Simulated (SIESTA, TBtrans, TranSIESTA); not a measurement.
# Transport through two Mo(100) faces with their outer planes 2.6 Å apart, first of a series, part 4 of 4

How does the conductance change along a series of junctions, the first being two Mo(100) faces with their outer planes 2.6 Å apart? The current runs along the third cell vector; the first and last atoms are layers of the leads.

SIESTA 5.4.2, TranSIESTA 5.4.2 and TBtrans 5.4.2; PBE, numerical atomic orbitals (SZP), PseudoDojo norm-conserving files converted to PSML; Green functions with half-infinite leads (the session's first sound run).

So far, conductance (G₀): step 4 (transmission at zero bias, case gap 2.6 Å) 0.573; step 6 (another cell, case gap 3.1 Å) 0.405; step 8 (another cell, case gap 3.6 Å) 0.316; step 10 (another cell, case gap 4.1 Å) 0.251. Also open channels of the lead: 1.69 in steps 4, 6, 8 and 10.

**11. Self-consistent junction, 0 V, case gap 4.6 Å**

This step: PBE, numerical atomic orbitals (SZP), PseudoDojo norm-conserving files converted to PSML; open system by non-equilibrium Green functions (TranSIESTA 5.4.2).

Changed here: gap 4.6 Å.

The input, DEV.fdf:

```
SystemLabel DEV
NumberOfAtoms 12
NumberOfSpecies 1
%block ChemicalSpeciesLabel
  1 42 Mo
%endblock ChemicalSpeciesLabel
LatticeConstant 1.0 Ang
%block LatticeVectors
  3.160000 0.000000 0.000000
  0.000000 3.160000 0.000000
  0.000000 0.000000 21.980000
%endblock LatticeVectors
AtomicCoordinatesFormat Ang
%block AtomicCoordinatesAndAtomicSpecies
  0.000000 0.000000 0.790000 1
  1.580000 1.580000 2.370000 1
  0.000000 0.000000 3.950000 1
  1.580000 1.580000 5.530000 1
  0.000000 0.000000 7.110000 1
  1.580000 1.580000 8.690000 1
  0.000000 0.000000 13.290000 1
  1.580000 1.580000 14.870000 1
  0.000000 0.000000 16.450000 1
  1.580000 1.580000 18.030000 1
  0.000000 0.000000 19.610000 1
  1.580000 1.580000 21.190000 1
%endblock AtomicCoordinatesAndAtomicSpecies
XC.Functional GGA
XC.Authors PBE
PAO.BasisSize SZP
PAO.EnergyShift 0.01 Ry
PAO.SplitNorm 0.15
Mesh.Cutoff 300 Ry
ElectronicTemperature 300 K
Spin non-polarized
MaxSCFIterations 200
SCF.MustConverge true
SCF.DM.Tolerance 0.002
SCF.H.Tolerance 0.03 eV
TS.SCF.DM.Tolerance 0.0001
TS.SCF.H.Tolerance 2.205e-04 Ry
SCF.Mixer.Method Pulay
SCF.Mixer.Weight 0.05
SCF.Mixer.History 10
WriteMullikenPop 1
%block kgrid.MonkhorstPack
  8 0 0 0.0
  0 8 0 0.0
  0 0 3 0.0
%endblock kgrid.MonkhorstPack
%block TS.Elecs
  Left
  Right
%endblock TS.Elecs
%block TS.Elec.Left
  HS ELEC.TSHS
  DM-init bulk
  chemical-potential Left
  semi-inf-direction -A3
  electrode-position 1
  bulk true
  Eta 0.0001 eV
  Out-of-core true
  tbt.Out-of-core false
%endblock TS.Elec.Left
%block TS.Elec.Right
  HS ELEC.TSHS
  DM-init bulk
  chemical-potential Right
  semi-inf-direction +A3
  electrode-position end -1
  bulk true
  Eta 0.0001 eV
  Out-of-core true
  tbt.Out-of-core false
%endblock TS.Elec.Right
%block TS.ChemPots
  Left
  Right
%endblock TS.ChemPots
%block TS.ChemPot.Left
  mu V/2
  contour.eq
    begin
      C-Left
      T-Left
    end
%endblock TS.ChemPot.Left
%block TS.Contour.C-Left
  part circle
  from -80.0 eV + V/2 to -10 kT + V/2
  points 40
  method g-legendre
%endblock TS.Contour.C-Left
%block TS.Contour.T-Left
  part tail
  from prev to inf
  points 10
  method g-fermi
%endblock TS.Contour.T-Left
%block TS.ChemPot.Right
  mu -V/2
  contour.eq
    begin
      C-Right
      T-Right
    end
%endblock TS.ChemPot.Right
%block TS.Contour.C-Right
  part circle
  from -80.0 eV - V/2 to -10 kT - V/2
  points 40
  method g-legendre
%endblock TS.Contour.C-Right
%block TS.Contour.T-Right
  part tail
  from prev to inf
  points 10
  method g-fermi
%endblock TS.Contour.T-Right
TS.Elecs.Neglect.Principal true
TS.Contours.Eq.Pole 2.5 eV
%block TS.Contours.nEq
  neq
%endblock TS.Contours.nEq
%block TS.Contour.nEq.neq
  part line
  from -|V|/2 - 5 kT to |V|/2 + 5 kT
  delta 0.02 eV
  method mid-rule
%endblock TS.Contour.nEq.neq
Diag.ParallelOverK true
SaveElectrostaticPotential true
DM.UseSaveDM true
SolutionMethod transiesta
TS.Voltage 0 eV
TS.SCF.dQ.Converge false
TS.Contours.nEq.Eta 0.005 eV
```

Started as:

```
OMP_NUM_THREADS=1 mpirun -n 4 siesta DEV.fdf > s4.scf0.out
```

The program printed:

```text
[...]
initatomlists: Number of atoms, orbitals, and projectors:     12   156   216
siesta: k-grid: Number of k-points = 110
ts: Voltage                                         =    0.0000 Volts
Attempting to read DM, EDM from TSDE file... Failed...
Attempting to read DM from file... Failed...
InitMesh: MESH = 36 x 36 x 240 = 311040
[...]
iscf     Eharris(eV)        E_KS(eV)     FreeEng(eV)     dDmax    Ef(eV) dHmax(eV)
[...]
ts-scf:   16   -29592.386296   -29592.310488   -29592.310488  0.000337 -3.629016  0.331929
[...]
ts-scf:   18   -29591.735751   -29591.746532   -29591.746532  0.000057 -3.629016  0.010227
ts-q:    55.022    54.921     1.029    54.921     1.030  0.191E-02
ts-scf:   19   -29591.778621   -29591.762538   -29591.762538  0.000035 -3.629016  0.002063
[...]
SCF Convergence by DM+H criterion
max |DM_out - DM_in|         :     0.0000348596
max |H_out - H_in|      (eV) :     0.0020631544
     Q(TS) - Q(dev)          :     0.0019107636
SCF cycle converged after 19 iterations
Total charge                  [Q]  :    168.00191
Excess charge                [dQ]  :  1.91076E-03
siesta:         Total =  -22932.536797
siesta:         Fermi =      -3.629016
Job completed
```

The job ended after 83 s (4 MPI ranks of Intel Xeon at 2.70GHz, shared host; peak memory 0.9 GiB).

The potential energy less E_F, planar mean oscillates, so the rows of the table below give means over windows of 1.56 Å about each position, cut where the curve ends. Its maxima inside the range that stand out by 2 % of the span (Å: eV): 1.6: -7.96, 3.2: -8.02, 4.8: -7.96, 6.3: -8.02, 7.9: -7.52, 11.0: 4.11, 14.1: -7.52, 15.7: -8.02, 17.2: -7.96, 18.8: -8.02, 20.4: -7.96. Its minima: 0.8: -27.9, 2.4: -28.0, 3.9: -28.0, 5.5: -27.9, 7.1: -27.9, 8.7: -27.3, 13.3: -27.3, 14.8: -27.9, 16.5: -27.9, 18.0: -28.0, 19.6: -28.0, 21.2: -27.9.

Electrostatic, planar mean. The potential energy less E_F, planar mean by z; means over each step:

```tsv
z (Å)	potential energy less E_F, planar mean (eV)
0.78	-17.2
2.34	-17.2
3.90	-17.2
5.46	-17.2
7.02	-17.1
8.58	-16.1
10.14	1.96
11.70	2.62
13.26	-15.8
14.82	-17.1
16.38	-17.3
17.94	-17.2
19.50	-17.2
21.06	-17.2
```

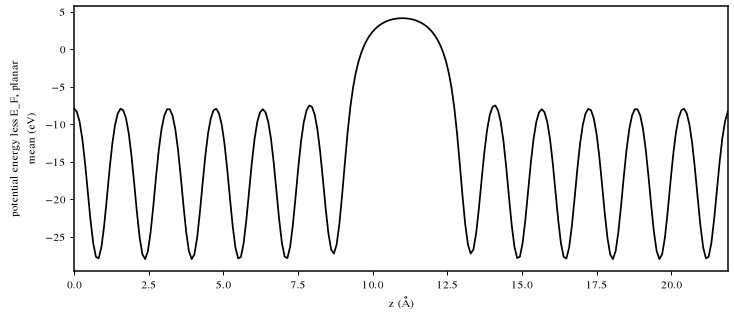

Potential energy less E_F, planar mean, plotted against z.

The open region is not held to a fixed charge; it ends 0.0019 electron over neutrality, which is small.

**12. Transmission at zero bias, case gap 4.6 Å**

This step: PBE, numerical atomic orbitals (SZP), PseudoDojo norm-conserving files converted to PSML; open system by non-equilibrium Green functions (TBtrans 5.4.2).

The input, TBT.fdf:

```
TS.Voltage 0 eV
%block TBT.k
  16 0 0 0.0
  0 16 0 0.0
  0 0 1 0.0
%endblock TBT.k
%block TBT.Contour.line
  from -1.02 eV to 1.02 eV
  delta 0.04 eV
  method mid-rule
%endblock TBT.Contour.line
TBT.T.Bulk true
TBT.DOS.Gf true
TBT.T.Eig 0
TBT.Elecs.Eta 0.0001 eV
%include DEV.fdf
```

Started as:

```
OMP_NUM_THREADS=1 mpirun -n 4 tbtrans TBT.fdf > s4.tbt0.out
```

The program printed:

```text
[set-up: chosen lines alone; mixer, timer, moment and ruler lines and repeats of a warning are left out throughout]
                           *  WELCOME TO TBtrans  *
reinit: Reading from file TBT.fdf
reinit: System Label: DEV
tbt: Number of transport k-points = 130
tbt: Electronic temperature (reference)             =  300.0000 K
tbt: No applied bias
tbt:           >> Electrodes <<
tbt: >> Left
tbt:   Chemical shift                               =    0.000000 eV
tbt:   Electronic temperature                       =  300.000000 K
[...]
Overlap          :  S(46,5103)|@R=2 = -0.528E-11
 Right principal cell is extending out with 64 elements:
    Atom 1 connects with atom 4
    Orbital 7 connects with orbital 46
    Hamiltonian value: |H(7,7690)|@R=-2 =  0.431E-06 eV
    Overlap          :  S(7,7690)|@R=-2 = -0.528E-11
Region (4): [A]-device
  [ 5 -- 8 ]
  [ 1 -- 4 ]
  [ 5 -- 7 ]
  [ 9 -- 12 ]
  [ 6 -- 8 ]
Region (3): [TRI] device region
tbt: [memory] sum of electrode and sparse: 3.779 MB
tbt: Estimated file size of DEV.TBT.nc: 4.029 MB
[...]
Currents (ensure entire Fermi function window):
Left -> Right, V [V] / I [A]:  0.00000     V /  0.00000     A
Left -> Right, V [V] / P [W]:  0.00000     V /  0.00000     W
```

Elapsed: 38 s, on 4 MPI ranks; peak memory 0.22 GiB.

One spin. Table of transmission by energy, zero at the Fermi level:

```tsv
energy (eV)	transmission
-1.000	0.0465
-0.840	0.124
-0.680	0.143
-0.520	0.125
-0.400	0.157
-0.320	0.204
-0.240	0.168
-0.080	0.169
0.000	0.221
0.080	0.191
0.240	0.185
0.280	0.202
0.400	0.200
0.520	0.283
0.640	0.331
0.680	0.274
0.840	0.281
0.920	0.349
1.000	0.333
```

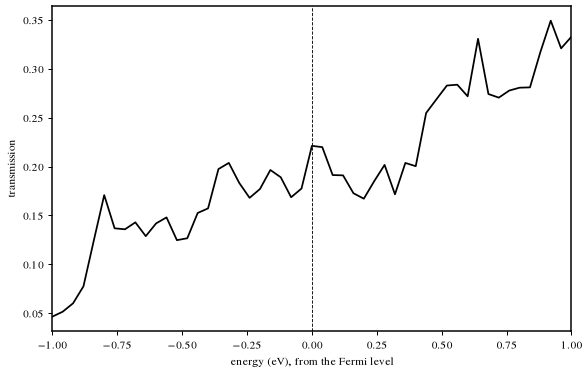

Transmission, plotted against energy.

The conductance is 0.203 G0, 0.35 times that of the case gap 2.6 Å. Per area that is a resistance of 0.00635 Ω µm², or 5.58 fΩ m² once the contact resistance of the lead's 1.695 channels (thermal mean) is taken off.

**13. The junction at zero bias, case gap 5.2 Å**

This step: PBE, numerical atomic orbitals (SZP), PseudoDojo norm-conserving files converted to PSML; open system by non-equilibrium Green functions (TranSIESTA 5.4.2).

Changed here: gap 5.2 Å.

DEV.fdf: that of step 11 with these lines changed.

```diff
@@ -10,3 +10,3 @@
   0.000000 3.160000 0.000000
-  0.000000 0.000000 21.980000
+  0.000000 0.000000 22.580000
 %endblock LatticeVectors
@@ -20,8 +20,8 @@
   1.580000 1.580000 8.690000 1
-  0.000000 0.000000 13.290000 1
-  1.580000 1.580000 14.870000 1
-  0.000000 0.000000 16.450000 1
-  1.580000 1.580000 18.030000 1
-  0.000000 0.000000 19.610000 1
-  1.580000 1.580000 21.190000 1
+  0.000000 0.000000 13.890000 1
+  1.580000 1.580000 15.470000 1
+  0.000000 0.000000 17.050000 1
+  1.580000 1.580000 18.630000 1
+  0.000000 0.000000 20.210000 1
+  1.580000 1.580000 21.790000 1
 %endblock AtomicCoordinatesAndAtomicSpecies
@@ -48,3 +48,3 @@
   0 8 0 0.0
-  0 0 3 0.0
+  0 0 2 0.0
 %endblock kgrid.MonkhorstPack
```

Started as:

```
OMP_NUM_THREADS=1 mpirun -n 4 siesta DEV.fdf > s5.scf0.out
```

The program printed:

```text
[...]
initatomlists: Number of atoms, orbitals, and projectors:     12   156   216
siesta: k-grid: Number of k-points = 77
ts: Voltage                                         =    0.0000 Volts
Attempting to read DM, EDM from TSDE file... Failed...
Attempting to read DM from file... Failed...
InitMesh: MESH = 36 x 36 x 240 = 311040
[...]
iscf     Eharris(eV)        E_KS(eV)     FreeEng(eV)     dDmax    Ef(eV) dHmax(eV)
[...]
ts-scf:   17   -29591.185720   -29591.612423   -29591.612423  0.001203 -3.634930  0.003420
[...]
ts-scf:   19   -29591.637993   -29591.632734   -29591.632734  0.000061 -3.634930  0.004480
ts-q:    55.015    54.921     1.033    54.921     1.033  0.162E-02
ts-scf:   20   -29591.627697   -29591.630231   -29591.630231  0.000021 -3.634930  0.000521
[...]
SCF Convergence by DM+H criterion
max |DM_out - DM_in|         :     0.0000205284
max |H_out - H_in|      (eV) :     0.0005209561
     Q(TS) - Q(dev)          :     0.0016228127
SCF cycle converged after 20 iterations
Total charge                  [Q]  :    168.00162
Excess charge                [dQ]  :  1.62281E-03
siesta:         Total =  -22932.404490
siesta:         Fermi =      -3.634930
Job completed
```

Elapsed: 84 s, on 4 MPI ranks; peak memory 0.88 GiB.

The potential energy less E_F, planar mean oscillates, so the rows of the table below give means over windows of 1.6 Å about each position, cut where the curve ends. Its maxima inside the range that stand out by 2 % of the span (Å: eV): 1.6: -7.94, 3.2: -7.99, 4.7: -8.00, 6.3: -8.03, 7.9: -7.47, 11.3: 3.89, 14.7: -7.47, 16.3: -8.03, 17.9: -8.00, 19.4: -7.99, 21.0: -7.94. Its minima: 0.8: -27.9, 2.4: -28.0, 4.0: -28.0, 5.6: -28.0, 7.2: -27.8, 8.7: -27.2, 13.9: -27.2, 15.4: -27.8, 17.0: -28.0, 18.6: -28.0, 20.2: -28.0, 21.8: -27.9.

Electrostatic, planar mean. Table of potential energy less E_F, planar mean by z; means over each step:

```tsv
z (Å)	potential energy less E_F, planar mean (eV)
0.80	-17.0
2.40	-17.0
4.00	-17.0
5.60	-17.0
7.20	-16.9
8.80	-15.1
10.40	2.77
12.00	3.20
13.60	-14.0
15.20	-16.8
16.80	-17.1
18.40	-17.0
20.00	-17.0
21.60	-17.0
```

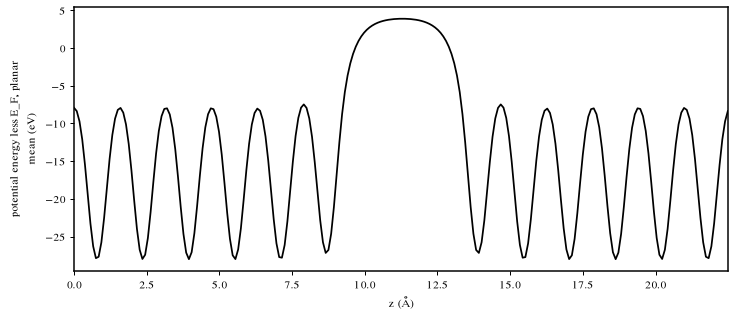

Potential energy less E_F, planar mean against z.

The open region is not held to a fixed charge; it ends 0.0016 electron over neutrality, which is small.

**14. Transmission at zero bias, case gap 5.2 Å**

This step: PBE, numerical atomic orbitals (SZP), PseudoDojo norm-conserving files converted to PSML; open system by non-equilibrium Green functions (TBtrans 5.4.2).

TBT.fdf is that of step 12.

Started as:

```
OMP_NUM_THREADS=1 mpirun -n 4 tbtrans TBT.fdf > s5.tbt0.out
```

The program printed:

```text
[set-up: chosen lines alone; mixer, timer, moment and ruler lines and repeats of a warning are left out throughout]
                           *  WELCOME TO TBtrans  *
reinit: Reading from file TBT.fdf
reinit: System Label: DEV
tbt: Number of transport k-points = 130
tbt: Electronic temperature (reference)             =  300.0000 K
tbt: No applied bias
tbt:           >> Electrodes <<
tbt: >> Left
tbt:   Chemical shift                               =    0.000000 eV
tbt:   Electronic temperature                       =  300.000000 K
[...]
Overlap          :  S(46,5103)|@R=2 = -0.528E-11
 Right principal cell is extending out with 64 elements:
    Atom 1 connects with atom 4
    Orbital 7 connects with orbital 46
    Hamiltonian value: |H(7,7690)|@R=-2 =  0.431E-06 eV
    Overlap          :  S(7,7690)|@R=-2 = -0.528E-11
Region (4): [A]-device
  [ 5 -- 8 ]
  [ 1 -- 4 ]
  [ 5 -- 6 ]
  [ 9 -- 12 ]
  [ 7 -- 8 ]
Region (3): [TRI] device region
tbt: [memory] sum of electrode and sparse: 3.743 MB
tbt: Estimated file size of DEV.TBT.nc: 4.029 MB
[...]
Currents (ensure entire Fermi function window):
Left -> Right, V [V] / I [A]:  0.00000     V /  0.00000     A
Left -> Right, V [V] / P [W]:  0.00000     V /  0.00000     W
```

Wall time 37 s (4 MPI ranks); peak memory 0.2 GiB.

One spin. Table of transmission by energy, zero at the Fermi level:

```tsv
energy (eV)	transmission
-1.000	0.0129
-0.880	0.0235
-0.760	0.0741
-0.640	0.0917
-0.520	0.100
-0.400	0.0949
-0.280	0.112
-0.160	0.143
-0.040	0.149
0.000	0.150
0.040	0.152
0.160	0.166
0.280	0.198
0.400	0.164
0.520	0.241
0.640	0.290
0.760	0.277
0.880	0.324
0.960	0.409
1.000	0.390
```

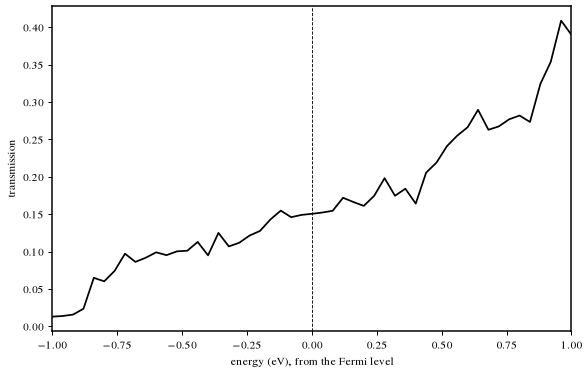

Transmission against energy.

The conductance is 0.151 G0, 0.26 times that of the case gap 2.6 Å. Per area that is a resistance of 0.00854 Ω µm², or 7.78 fΩ m² once the contact resistance of the lead's 1.695 channels (thermal mean) is taken off.

**15. Comparing the runs**

The runs compared:

```tsv
case	conductance (G₀)
gap 2.6 Å	0.5735
gap 3.1 Å	0.4047
gap 3.6 Å	0.3164
gap 4.1 Å	0.2511
gap 4.6 Å	0.2031
gap 5.2 Å	0.1509
```

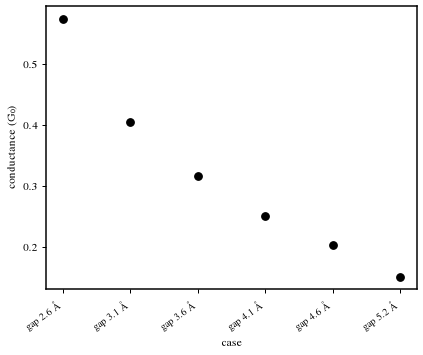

The series as plots.

The runs together. Transmission against energy, zero at the Fermi level:

```tsv
energy (eV)	gap 2.6 Å	gap 3.1 Å	gap 3.6 Å	gap 4.1 Å	gap 4.6 Å	gap 5.2 Å
-1.000	0.618	0.345	0.210	0.117	0.0465	0.0129
-0.800	0.643	0.389	0.249	0.190	0.171	0.0601
-0.640	0.616	0.469	0.265	0.172	0.129	0.0917
-0.600	0.607	0.485	0.290	0.195	0.142	0.0989
-0.440	0.652	0.457	0.309	0.256	0.153	0.113
-0.400	0.612	0.435	0.292	0.232	0.157	0.0949
-0.200	0.543	0.338	0.277	0.231	0.177	0.128
0.000	0.577	0.409	0.326	0.262	0.221	0.150
0.040	0.567	0.411	0.338	0.271	0.220	0.152
0.200	0.553	0.390	0.280	0.209	0.167	0.161
0.400	0.562	0.389	0.319	0.266	0.200	0.164
0.440	0.593	0.415	0.349	0.301	0.255	0.205
0.560	0.551	0.429	0.398	0.313	0.284	0.255
0.600	0.548	0.428	0.393	0.339	0.272	0.266
0.800	0.582	0.404	0.336	0.297	0.281	0.282
0.880	0.648	0.417	0.340	0.321	0.317	0.324
1.000	0.616	0.460	0.383	0.356	0.333	0.390
```

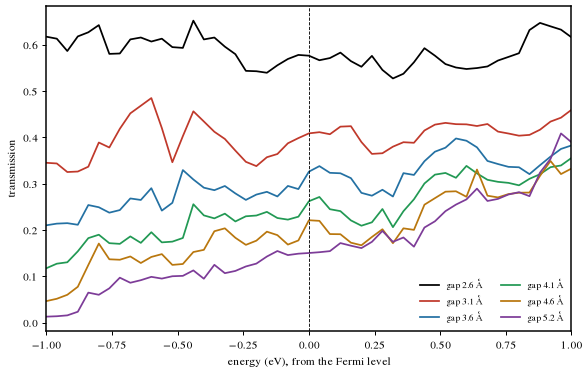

Transmission, plotted against energy.

**16. The series**

This step: conductance over a series of junctions (SIESTA post-processed).

The members are gathered to read the trend.

The conductance by gap:

```tsv
gap (Å)	conductance (G0 = 2e²/h, a cell)
2.60	0.573
3.10	0.405
3.60	0.316
4.10	0.251
4.60	0.203
5.20	0.151
```

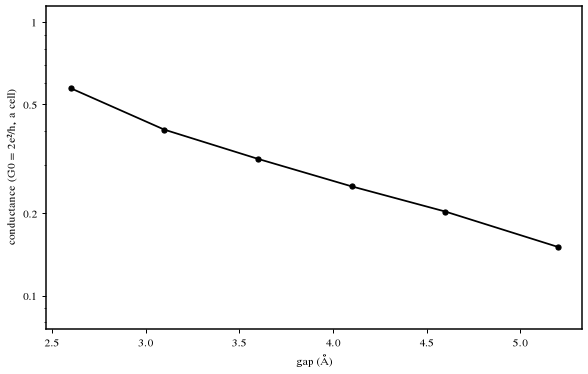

Conductance against gap.

**17. Results**

| Item | Value |
| --- | --- |
| conductance, gap 2.6 Å | 0.573 G₀ |
| conductance, gap 5.2 Å | 0.151 G₀ |

In words: The conductance goes from 0.573 to 0.151 G0 as the gap goes from 2.6 to 5.2 Å, falling at every step. At the widest gap some transverse wave vectors still pass with T up to 1.00, so this is not plain tunnelling and no barrier height is read from it. In the case gap 2.6 Å the junction passes 34 % of what the lead's channels allow. The geometry stands as built, unrelaxed; at zero bias the first case bears forces up to 1.5 eV/Å on atoms away from the electrode layers. In the case gap 4.6 Å T(E) doesn't run one way near the Fermi level; it lies from 0.17 to 0.22 within 0.08 eV. The transverse mesh and the energy step were not refined, so the conductance is not shown to be converged. TranSIESTA warns that the electrodes have fewer than the 20 k-points along the current that it recommends. Of the session's 22 records, 8 are not shown: repeated electrode runs and relaxations, cycles of the same form as earlier ones, some side tests of settings, or summaries that rest on unsound runs.

[Logs are printed without paths, hosts, clocks, repeated set-up lines and the standing remarks that a program may print on its own settings, such as how far it seeks lower states.]

[Hosts, paths, dates, database ids (printed as entryN), source tags and the programs' standing remarks are cut or masked in the printed files.]

[The hand estimate by Mott's formula is printed only where it lies within 25 % of the full integral.]
